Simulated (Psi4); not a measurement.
**wB97M-V/def2-SVPD (core potential) run of MoO3 (SMILES [O]=[Mo](=[O])=[O])**

Aim: the energy change on altering one bond length of MoO3 at wB97M-V/def2-SVPD (core potential), from 2 runs. 

The results are computed with Psi4 1.11.

2 further runs of the same task are left out: 2 set aside as unsound or not needed.

## 1. The structure to begin with

MoO3 has 4 atoms, charge 0, and is taken as a singlet. SMILES: `[O]=[Mo](=[O])=[O]`. Geometry: relaxed at PBE0-D4/def2-TZVP.

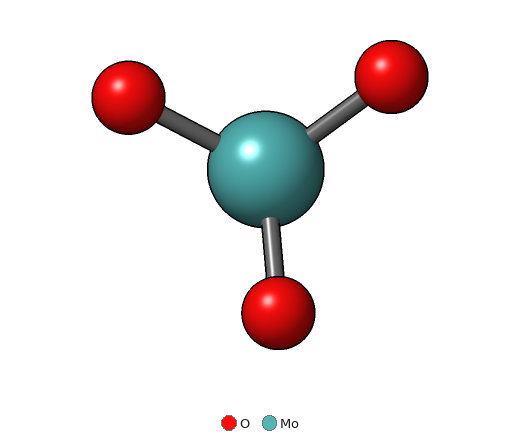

The structure, seen from a chosen angle (oxygen red, molybdenum teal).

## 2. The energy at wB97M-V/def2-SVPD (core potential)

File calc.dat:

```
memory 1.6 GB

molecule {
  O     -1.82925489    -0.28308097     2.38577923
  Mo    -0.26097118    -0.63589284    -0.37851214
  O      2.84781727    -1.14819759     0.16780768
  O     -0.65233346     1.95322092    -2.21362518
  units bohr
  symmetry c1
}

set basis def2-SVPD
set puream true
set e_convergence 1e-09
set d_convergence 1e-08
set scf_type pk
set dft_radial_points 99
set dft_spherical_points 590

result, w = energy('wb97m-v', return_wfn=True)
```

Command:

```bash
$ psi4 -i calc.dat -o calc.out -n 1
```

calc.out:

```text
[...]
    !!!  WARNING: ECP capability is in beta. Please check occupations closely.  !!!
[...]
  Running in c1 symmetry.
[...]
  Nuclear repulsion =  141.662163929513753
[...]
  Multiplicity = 1
[...]
  Nalpha       = 19
  Nbeta        = 19
[...]
    Number of basis functions: 103
[...]
   @RKS iter   1:  -292.42495418343219   -6.30793e-02   1.56680e-02 ADIIS/DIIS
[...]
   @RKS iter  18:  -293.59541479558845   -1.87583e-12   3.89844e-09 DIIS
[...]
    Orbital Energies [Eh]
    ---------------------
    Doubly Occupied:
       1A    -19.383558     2A    -19.383542     3A    -19.383523
       4A     -2.847008     5A     -1.849703     6A     -1.849690
       7A     -1.838384     8A     -1.056998     9A     -1.038906
      10A     -1.038888    11A     -0.565124    12A     -0.565117
      13A     -0.534522    14A     -0.534501    15A     -0.531550
      16A     -0.445562    17A     -0.432045    18A     -0.432041
      19A     -0.425962
[...]
  @RKS Final Energy:  -293.59541479558845
   => Energetics <=
    Nuclear Repulsion Energy =            141.6621639295137527
    One-Electron Energy =                -707.6603490325903749
    Two-Electron Energy =                 295.8801598184221007
    DFT Exchange-Correlation Energy =     -23.6264834355818500
    Empirical Dispersion Energy =           0.0000000000000000
    VV10 Nonlocal Energy =                  0.1490939246478819
    Total Energy =                       -293.5954147955884537
[...]
 Multipole Moments:
 ------------------------------------------------------------------------------------
     Multipole            Electronic (a.u.)      Nuclear  (a.u.)        Total (a.u.)
 ------------------------------------------------------------------------------------
 L = 1.  Multiply by 2.5417464519 to convert [e a0] to [Debye]
 Dipole X            :         -5.1508915            4.4055885           -0.7453029
 Dipole Y            :        -10.8902202            9.3146936           -1.5755266
 Dipole Z            :         -6.6137838            5.6567727           -0.9570111
 Magnitude           :                                                    1.9883739
[...]
```

It took 2.5 min on 1 thread of Intel Xeon Platinum 8259CL at 2.50GHz (Skylake/Cascade Lake), shared host; peak memory 0.8 GiB.

## 3. The distorted shape, same level

File input.json:

```json
{
  "schema_name": "qcschema_input",
  "schema_version": 1,
  "molecule": {
    "schema_name": "qcschema_molecule",
    "schema_version": 2,
    "symbols": ["O", "Mo", "O", "O"],
    "geometry": [-4.31628565, 0.12676283, 1.94872337, -2.74800194, -0.22604904, -0.815568, 2.84781727, -1.14819759, 0.16780768, -3.13936422, 2.36306472, -2.65068104],
    "molecular_charge": 0,
    "molecular_multiplicity": 1,
    "fix_symmetry": "c1",
    "fix_com": true,
    "fix_orientation": true
  },
  "driver": "energy",
  "model": {
    "method": "wb97m-v",
    "basis": "def2-SVPD"
  },
  "keywords": {
    "reference": "rks",
    "puream": true,
    "e_convergence": 1e-09,
    "d_convergence": 1e-08,
    "scf_type": "pk",
    "dft_radial_points": 99,
    "dft_spherical_points": 590
  }
}
```

Command:

```bash
$ psi4 --qcschema input.json -n 1 --memory 1600MB
```

stdout:

```text
[...]
    !!!  WARNING: ECP capability is in beta. Please check occupations closely.  !!!
[...]
  Running in c1 symmetry.
[...]
  Nuclear repulsion =  118.791893758417714
[...]
  Multiplicity = 1
[...]
  Nalpha       = 19
  Nbeta        = 19
[...]
    Number of basis functions: 103
[...]
   @RKS iter   1:  -291.31182020724219    5.96579e-01   1.75275e-02 DIIS/ADIIS
[...]
   @RKS iter  46:  -293.31816062553480   -2.42153e-11   8.81766e-09 DIIS
[...]
    Orbital Energies [Eh]
    ---------------------
    Doubly Occupied:
       1A    -19.428528     2A    -19.428508     3A    -19.405663
       4A     -2.854729     5A     -1.867844     6A     -1.854426
       7A     -1.822243     8A     -1.082822     9A     -1.071197
      10A     -0.982936    11A     -0.582148    12A     -0.570947
      13A     -0.539431    14A     -0.518252    15A     -0.512672
      16A     -0.463438    17A     -0.412495    18A     -0.404500
      19A     -0.341283
[...]
  @RKS Final Energy:  -293.31816062553480
   => Energetics <=
    Nuclear Repulsion Energy =            118.7918937584177144
    One-Electron Energy =                -661.4641545606220916
    Two-Electron Energy =                 272.6320377387029339
    DFT Exchange-Correlation Energy =     -23.4296527738507550
    Empirical Dispersion Energy =           0.0000000000000000
    VV10 Nonlocal Energy =                  0.1517152118174008
    Total Energy =                       -293.3181606255348015
[...]
 Multipole Moments:
 ------------------------------------------------------------------------------------
     Multipole            Electronic (a.u.)      Nuclear  (a.u.)        Total (a.u.)
 ------------------------------------------------------------------------------------
 L = 1.  Multiply by 2.5417464519 to convert [e a0] to [Debye]
 Dipole X            :         74.1346771          -75.3346880           -1.2000109
 Dipole Y            :         -8.9509978            7.5683531           -1.3826447
 Dipole Z            :         14.7116129          -15.6911519           -0.9795391
 Magnitude           :                                                    2.0763500
[...]
```

The result, in JSON:

```text
{
 "driver": "energy",
 "model": {
  "method": "wb97m-v",
  "basis": "def2-SVPD"
 },
 "success": true,
 "return_result": -293.3181606255348,
 "properties": {
  "calcinfo_nbasis": 103,
  "calcinfo_nmo": 103,
  "calcinfo_nalpha": 19,
  "calcinfo_nbeta": 19,
  "calcinfo_natom": 4,
  "nuclear_repulsion_energy": 118.79189375841771,
  "return_energy": -293.3181606255348,
  "scf_one_electron_energy": -661.4641545606221,
  "scf_two_electron_energy": 272.63203773870293,
  "scf_vv10_energy": 0.1517152118174008,
  "scf_xc_energy": -23.429652773850755,
  "scf_dipole_moment": [-1.2000109056888277, -1.3826447109706663, -0.9795390639461861],
  "scf_total_energy": -293.3181606255348,
  "scf_iterations": 46
 }
}
```

It took 4.9 min on 1 thread of Intel Xeon Platinum 8259CL at 2.50GHz (Skylake/Cascade Lake), shared host; peak memory 0.83 GiB.

## 4. Summary of results

Level: wB97M-V/def2-SVPD (core potential).

```
                                                          quantity          value
                                         first shape: total energy  -293.59541 Eh
                                        first shape: dipole moment         5.05 D
                                          first shape: HOMO energy      -11.59 eV
                                          first shape: LUMO energy       -3.08 eV
                                        first shape: HOMO–LUMO gap        8.51 eV
                                     distorted shape: total energy  -293.31816 Eh
                                    distorted shape: dipole moment         5.28 D
                                      distorted shape: HOMO energy       -9.29 eV
                                      distorted shape: LUMO energy       -3.87 eV
                                    distorted shape: HOMO–LUMO gap        5.42 eV
energy change with the Mo2–O3 bond stretched from 1.692 to 3.046 Å       7.544 eV
```

In words: With the Mo2–O3 bond stretched from 1.692 to 3.046 Å the energy rises by 7.54 eV (174 kcal/mol). The first shape isn't relaxed at this level, so the change isn't measured from a minimum. A restricted reference can't describe the breaking bond well at this length.
